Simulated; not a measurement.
# Li on the B site in BN: how the atoms around it move

Li on the B site in BN, a crystal with space group P6₃mc: charge state −2, in a supercell of 128 atoms. The atoms were relaxed with r²SCAN.

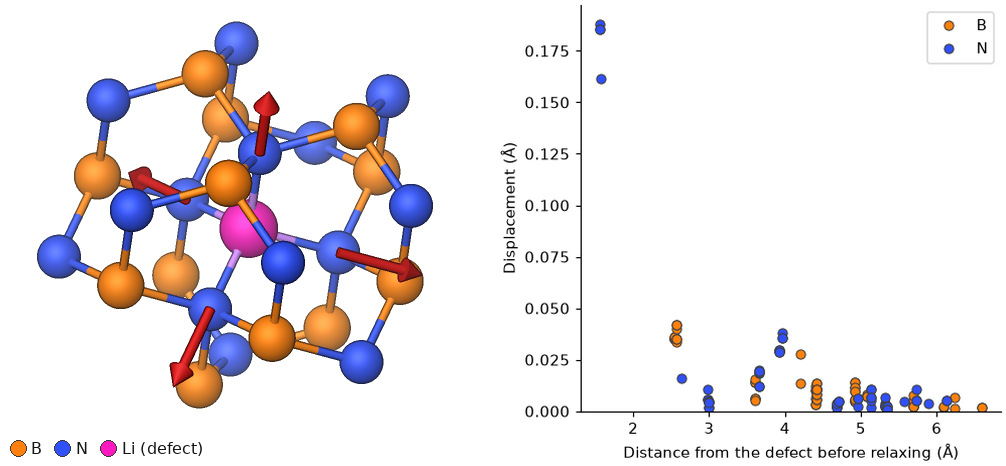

Left: the surroundings of the defect before relaxing, with arrows 8 times as long as the displacements. Right: how far each other atom moves.

The nearest neighbours of the Li atom are four N. Their distance from it grows from 1.56 to 1.74 Å on average. The largest displacement of another atom is 0.19 Å; beyond 4.9 Å, half the shortest distance between a defect and its periodic image, no atom moves by more than 0.02 Å.

The run (relaxation of atoms, r2SCAN, LiB63N64, 128 atoms, charge -2, k-mesh 1×1×1, cutoff 500 eV) took 3.3 min on 4 threads of Arm Neoverse V2, shared host.
